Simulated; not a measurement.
Sc3Cu (4 atoms in the cell), run with an electronic-structure code.

```
crystal:
  lattice:
    - [3.04152436, 0.0, 0.0]
    - [0.0, 3.04152436, 0.0]
    - [0.0, 0.0, 3.04152436]
  atoms:
    - { symbol: Sc, position: [0.0, 0.5, 0.5] }
    - { symbol: Sc, position: [0.5, 0.0, 0.5] }
    - { symbol: Sc, position: [0.5, 0.5, 0.0] }
    - { symbol: Cu, position: [0.0, 0.0, 0.0] }
basis:
  ecutwfc: 420
kpoints:
  mp_grid: { grid: [10, 10, 10] }
hamiltonian:
  xc: pbe
scf:
  occupations: { method: gaussian, width: 0.1 }
  max_iter: 75
output:
  forces: true
  eigenvalues: true
  stress: true
```

Run as:
```bash
dft run input.yaml --threads 1 --pin off --max-ram 2560MiB --backend cpu --events-out ev --progress --plain --runs-dir out
```

> How does the iteration go?

It converged, after 9 iterations. The residual falls at every step. From the first spectrum the program read the system as a metal and chose the Kerker preconditioner. The input holds a fault (a lattice far too small). The SCF closed all the same, which doesn't make the results meaningful for the real system.

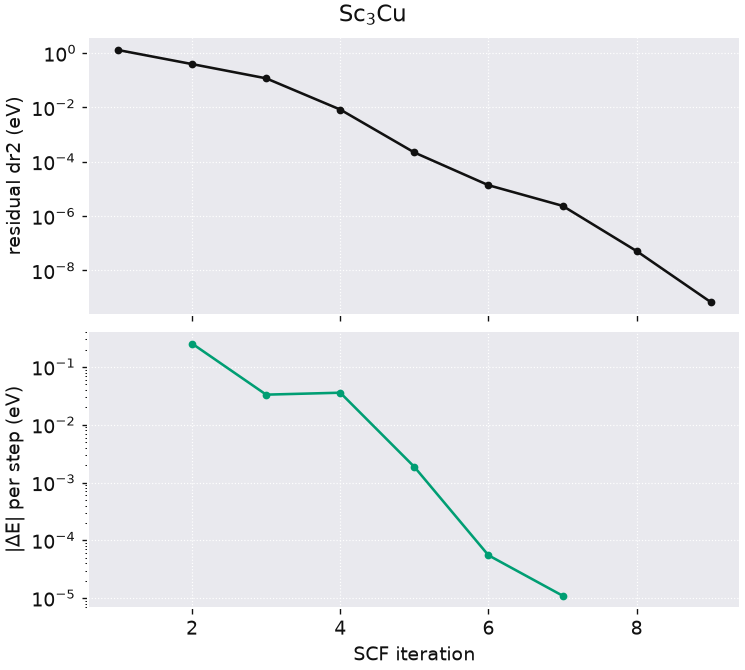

SCF iterations of a calculation: density residual dr2, step-to-step change of the Harris–Foulkes energy. Energy differences below 3 × 10⁻⁶ eV aren't drawn. The starting density is a sum of atomic densities corrected by a trained network.

The run behind this (4 atoms in its input) took 5.9 s of wall time on one thread of Intel Xeon at 2.7 GHz, with a peak memory of 0.37 GiB. The host was shared, so the time is rough. The program was a development build.
